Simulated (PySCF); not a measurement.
# Two runs on C₅H₅B

System: C₅H₅B.
Method of run 1: GIAO PBE0/6-31G* NMR shielding, non-relativistic, gas phase (PySCF 2.14.0).

The geometry comes from this level: PBE0-D3(BJ)/def2-SVP. Text and figures count atoms from 1; the logs count them from 0 in places.

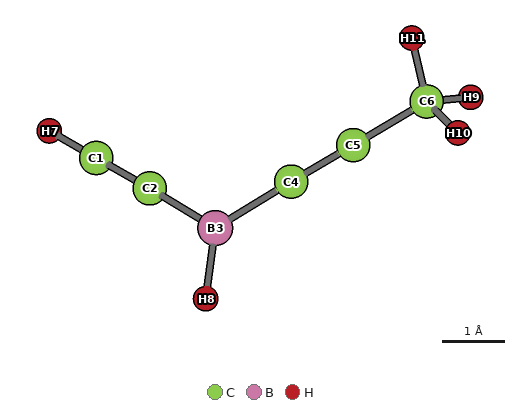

Figure 1. The structure (ball-and-stick view, seen at a tilt; atoms are numbered from 1 in the order of the input). Bond lengths as drawn: B–C 1.51 to 1.52 Å, B–H 1.21 Å, C–C 1.22 to 1.45 Å and C–H 1.08 to 1.10 Å.

Input file, run 1:
```
{"job": {"kind": "nmr", "xc": "PBE0", "basis": "6-31G*", "pop": true}, "charge": 0, "multiplicity": 1}
C      3.463500    -0.607761     0.317256
C      2.486541     0.106693     0.166374
B      1.291068     1.024003    -0.023482
C     -0.118894     0.491085    -0.062824
C     -1.270512     0.081268    -0.096277
C     -2.630050    -0.415043    -0.140009
H      4.321283    -1.242731     0.450298
H      1.484219     2.212388    -0.145121
H     -2.825567    -0.890969    -1.114598
H     -3.365733     0.392668    -0.004350
H     -2.797633    -1.177351     0.637021
```

The first line tells a small driver script what to run in PySCF; the rest is the geometry in Å.

Launched with:
```bash
OMP_NUM_THREADS=1 python <driver script> task.json out
```

Hardware: 1 CPU thread, shared host.

Output (run 1):
```
coarse grid: 9616 points
cycle   1  E = -217.9808664484  dE =  6.091e-01  |g| = 4.221e-01  |ddm| = 3.518e+00
cycle   2  E = -217.9415226116  dE =  3.934e-02  |g| = 5.701e-01  |ddm| = 9.794e-01
cycle   3  E = -218.0165544540  dE = -7.503e-02  |g| = 2.441e-01  |ddm| = 6.592e-01
cycle   4  E = -218.0323586746  dE = -1.580e-02  |g| = 2.617e-02  |ddm| = 2.216e-01
cycle   5  E = -218.0325522800  dE = -1.936e-04  |g| = 8.379e-03  |ddm| = 3.621e-02
cycle   6  E = -218.0325674875  dE = -1.521e-05  |g| = 5.015e-03  |ddm| = 1.046e-02
cycle   7  E = -218.0325738292  dE = -6.342e-06  |g| = 9.000e-04  |ddm| = 4.569e-03
final grid: 94112 points
cycle   8  E = -217.9846641045  dE = -2.024e-05  |g| = 5.644e-03  |ddm| = 2.884e-02
cycle   9  E = -217.9846577540  dE =  6.350e-06  |g| = 7.582e-03  |ddm| = 1.239e-02
cycle  10  E = -217.9846717602  dE = -1.401e-05  |g| = 2.581e-03  |ddm| = 7.887e-03
cycle  11  E = -217.9846735186  dE = -1.758e-06  |g| = 3.386e-04  |ddm| = 2.280e-03
cycle  12  E = -217.9846735345  dE = -1.593e-08  |g| = 2.189e-04  |ddm| = 3.962e-04
cycle  13  E = -217.9846735470  dE = -1.246e-08  |g| = 4.040e-05  |ddm| = 2.065e-04
cycle  14  E = -217.9846735475  dE = -5.070e-10  |g| = 4.207e-06  |ddm| = 4.205e-05
converged SCF energy = -217.9846735475

GIAO shielding tensors (ppm)
atom      isotropic    diamagn.    paramagn.     s11        s22        s33       span
  0 C       79.931     273.189    -193.258     36.831     49.761    153.201    116.370
  1 C      107.994     251.820    -143.826     12.273     22.177    289.532    277.259
  2 B       66.338     205.737    -139.399     20.303     42.578    136.132    115.829
  3 C      106.102     260.978    -154.875     16.945     35.309    266.052    249.107
  4 C       64.881     257.299    -192.418      8.646     32.397    153.599    144.953
  5 C      186.599     254.112     -67.513    180.162    180.755    198.881     18.719
  6 H       27.713      29.902      -2.189     25.474     26.004     31.662      6.188
  7 H       26.112      28.755      -2.644     25.514     26.067     26.753      1.239
  8 H       29.925      29.155       0.770     26.133     28.311     35.331      9.198
  9 H       29.944      28.231       1.712     25.603     28.405     35.823     10.220
 10 H       29.926      29.611       0.315     25.782     28.490     35.506      9.724
```

Run 2 used a changed input.

The two runs side by side:

```tsv
quantity	run 1	run 2
outcome	converged	converged
total energy (hartree)	−217.984674	−218.066227
HOMO (eV)	−7.34	−7.60
LUMO (eV)	−2.06	−2.36
dipole moment (D)	1.95	1.98
shielding of C1 (ppm)	79.9	62.8
shielding of C2 (ppm)	108.0	89.0
shielding of B3 (ppm)	66.3	55.9
shielding of C4 (ppm)	106.1	88.2
shielding of C5 (ppm)	64.9	44.5
shielding of C6 (ppm)	186.6	179.3
shielding of H9 (ppm)	29.9	29.2
SCF iterations	14	14
basis functions	94	216
wall time (shared host)	5.2 s	18 s
```

Which change of the input explains these differences?

The change (lines with − go, lines with + come):
```diff
-"basis": "6-31G*"
+"basis": "def2-TZVP"
```

The total energy of run 2 is 51.2 kcal/mol lower, which measures the change of settings and not a stability. The HOMO goes from −7.34 to −7.60 eV. The LUMO goes from −2.06 to −2.36 eV. The dipole moment goes from 1.95 to 1.98 D. Of all shieldings, the largest change is that of C5, by −20.4 ppm. The number of SCF iterations is the same. The basis functions go from 94 to 216.

Output (run 2):
```
coarse grid: 9616 points
cycle   1  E = -218.0244534698  dE =  5.955e-01  |g| = 4.455e-01  |ddm| = 3.078e+00
cycle   2  E = -217.9798713203  dE =  4.458e-02  |g| = 5.972e-01  |ddm| = 1.192e+00
cycle   3  E = -218.0615508768  dE = -8.168e-02  |g| = 2.498e-01  |ddm| = 5.295e-01
cycle   4  E = -218.0774460229  dE = -1.590e-02  |g| = 3.487e-02  |ddm| = 1.621e-01
cycle   5  E = -218.0777707273  dE = -3.247e-04  |g| = 9.173e-03  |ddm| = 3.545e-02
cycle   6  E = -218.0777919099  dE = -2.118e-05  |g| = 4.026e-03  |ddm| = 1.141e-02
cycle   7  E = -218.0777954165  dE = -3.507e-06  |g| = 1.482e-03  |ddm| = 3.339e-03
final grid: 94112 points
cycle   8  E = -218.0662162334  dE = -3.684e-05  |g| = 6.449e-03  |ddm| = 1.637e-01
cycle   9  E = -218.0662016408  dE =  1.459e-05  |g| = 9.844e-03  |ddm| = 1.255e-02
cycle  10  E = -218.0662252362  dE = -2.360e-05  |g| = 2.574e-03  |ddm| = 7.767e-03
cycle  11  E = -218.0662268887  dE = -1.653e-06  |g| = 4.185e-04  |ddm| = 2.047e-03
cycle  12  E = -218.0662269024  dE = -1.369e-08  |g| = 3.366e-04  |ddm| = 3.867e-04
cycle  13  E = -218.0662269309  dE = -2.851e-08  |g| = 4.688e-05  |ddm| = 1.979e-04
cycle  14  E = -218.0662269316  dE = -6.726e-10  |g| = 6.525e-06  |ddm| = 4.666e-05
converged SCF energy = -218.0662269316

GIAO shielding tensors (ppm)
atom      isotropic    diamagn.    paramagn.     s11        s22        s33       span
  0 C       62.756     268.941    -206.185     13.837     29.334    145.098    131.261
  1 C       89.017     265.587    -176.570    -14.448     -9.419    290.917    305.365
  2 B       55.878     195.349    -139.471      3.146     31.223    133.263    130.117
  3 C       88.183     268.427    -180.244     -7.833      7.311    265.072    272.905
  4 C       44.485     270.218    -225.733    -18.508      8.726    143.236    161.744
  5 C      179.277     235.978     -56.701    171.919    172.955    192.958     21.039
  6 H       27.110      30.480      -3.370     24.652     25.244     31.435      6.783
  7 H       25.619      26.864      -1.245     24.958     25.090     26.809      1.852
  8 H       29.229      27.692       1.537     25.155     27.523     35.008      9.853
  9 H       29.281      27.705       1.576     24.731     27.613     35.499     10.768
 10 H       29.248      27.854       1.394     24.853     27.709     35.180     10.326
```

Hardware for the timed runs behind this: one thread of Arm Neoverse V2. The machines were shared with other jobs.
